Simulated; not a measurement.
# C2H8BNSi: what the fields show

```yaml
atoms:
  - { symbol: B, position_ang: [-0.2289, 1.4165, 1.1999] }
  - { symbol: C, position_ang: [-0.0150, 0.1082, 0.4094] }
  - { symbol: Si, position_ang: [-1.6376, 0.0564, -0.6585] }
  - { symbol: N, position_ang: [1.0880, 0.1098, -0.5305] }
  - { symbol: C, position_ang: [1.9224, -0.8462, -0.4950] }
  - { symbol: H, position_ang: [0.2931, 2.4333, 0.8573] }
  - { symbol: H, position_ang: [-0.9893, 1.4155, 2.1243] }
  - { symbol: H, position_ang: [-2.8000, -0.2544, 0.2153] }
  - { symbol: H, position_ang: [-1.8729, 1.3479, -1.3519] }
  - { symbol: H, position_ang: [-1.4708, -1.0215, -1.6654] }
  - { symbol: H, position_ang: [1.8638, -1.6855, 0.2157] }
  - { symbol: H, position_ang: [2.7571, -0.8501, -1.1972] }
  - { symbol: H, position_ang: [-0.0780, -0.8014, 1.0395] }
```

Level of theory: RKS B3LYP/6-31G*.

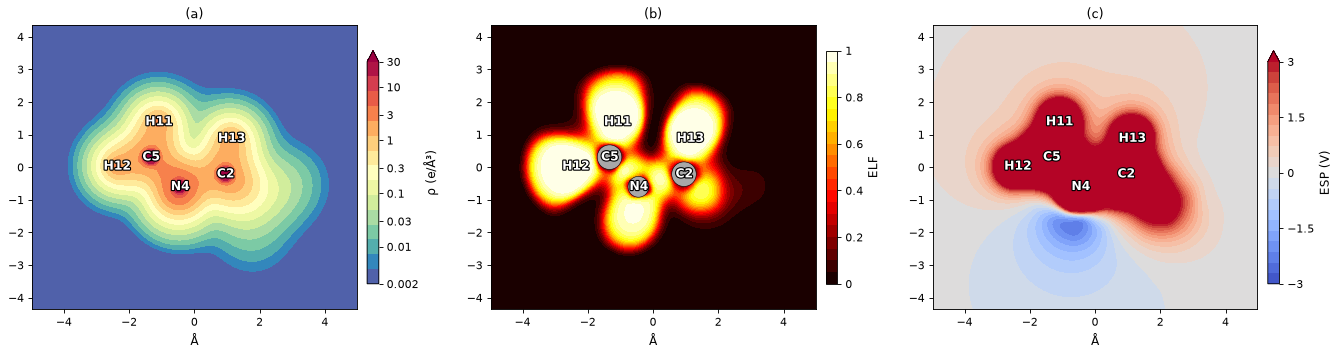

Figure 1. (a) total electron density; (b) electron localisation function; (c) molecular electrostatic potential on the plane of atoms N4, C5 and H11. Grey discs cover the atomic cores in the ELF map.

Question: Describe what can be read from this map.

Answer: The plane passes through C, N and H nuclei.
C–N (1.27 Å): ρ at the midpoint is about 2.8 e/Å³; the ELF peaks at about 0.90 between the atoms: a multiple bond.
C–H (1.09 Å): ρ at the midpoint is about 2 e/Å³; the ELF climbs to about 1 towards the hydrogen, as it does in any bond to H: an ordinary covalent bond to hydrogen.
C–N (1.45 Å): ρ at the midpoint is about 1.9 e/Å³; the ELF peaks at about 0.90 between the atoms (localised, covalent bonding).
The ELF also peaks beside N4, away from the bonds: lone-pair regions.
In this plane, outside the dense part of the molecule, the potential is most negative (−2.4 V) near N4.

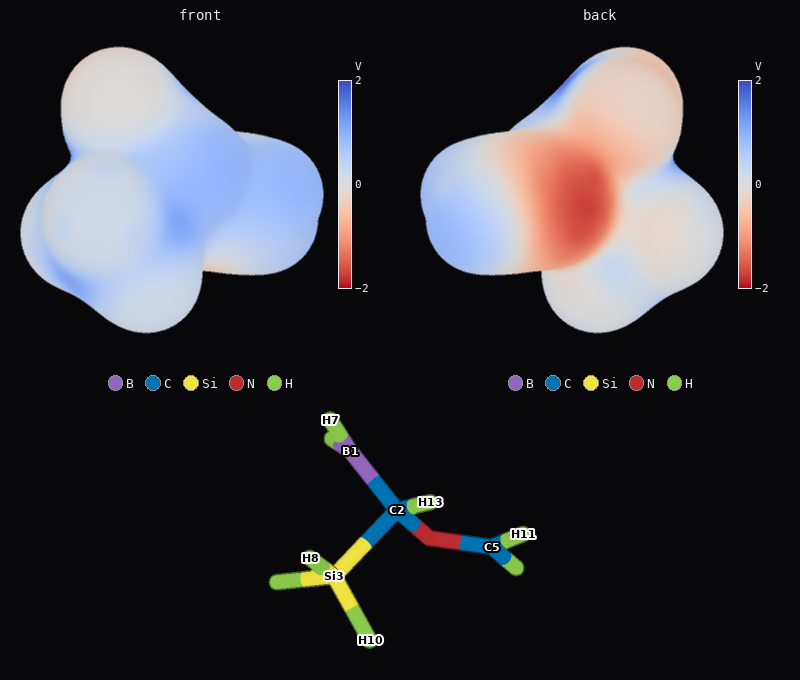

Figure 2. The molecular electrostatic potential painted on the density surface at 0.002 e/bohr³, seen from the front and from behind; red is negative and blue positive. The bare structure is drawn below in the same view.

Question: Where is the surface potential most negative and most positive?

Answer: The most negative region (about −1.6 V, or −37 kcal/mol for a unit charge) lies over N4, the most positive (about +1.3 V, or +30 kcal/mol for a unit charge) over B1. N4 is a likely acceptor of a hydrogen bond.

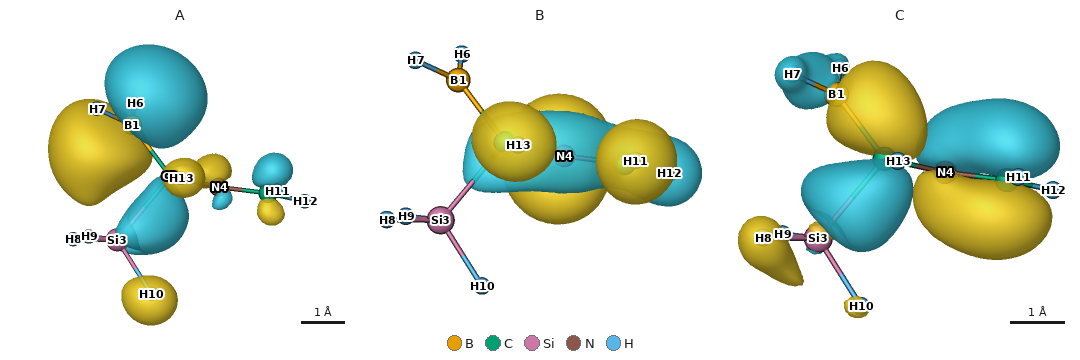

Figure 3. Three frontier orbitals at ±0.1 Å⁻³ᐟ² (yellow and cyan are the two phases), in no order.

Question: Which picture is the HOMO−1, the HOMO and the LUMO?

Answer: C is the HOMO−1 (−7.53 eV). By Hirshfeld shares it lies mainly on C5 (about 25 %), C2 (about 20 %), N4 (about 20 %), Si3 (about 10 %) and B1 (about 10 %). B is the HOMO (−7.08 eV). Its weight (Hirshfeld) is mainly on N4 (about 60 %), C5 (about 10 %), C2 (about 10 %) and H11 (about 5 %). A is the LUMO (−1.32 eV). Its weight (Hirshfeld) is mainly on B1 (about 55 %), Si3 (about 10 %), C2 (about 10 %) and H7 (about 5 %).

Question: What is the HOMO–LUMO gap?

Answer: 5.76 eV between the orbital energies.

Run time: the B3LYP/6-31G* relaxation behind this (13 atoms in its input) took 2.6 min of wall time on 2 threads of Intel Xeon Platinum 8259CL (Skylake/Cascade Lake), with a peak memory of 0.23 GiB. Command: `dft run input.yaml --threads 2 --pin off --max-ram 3072MiB --backend cpu --events-out ev --progress --plain --runs-dir out`. The host was shared with other jobs. The program was a development build.
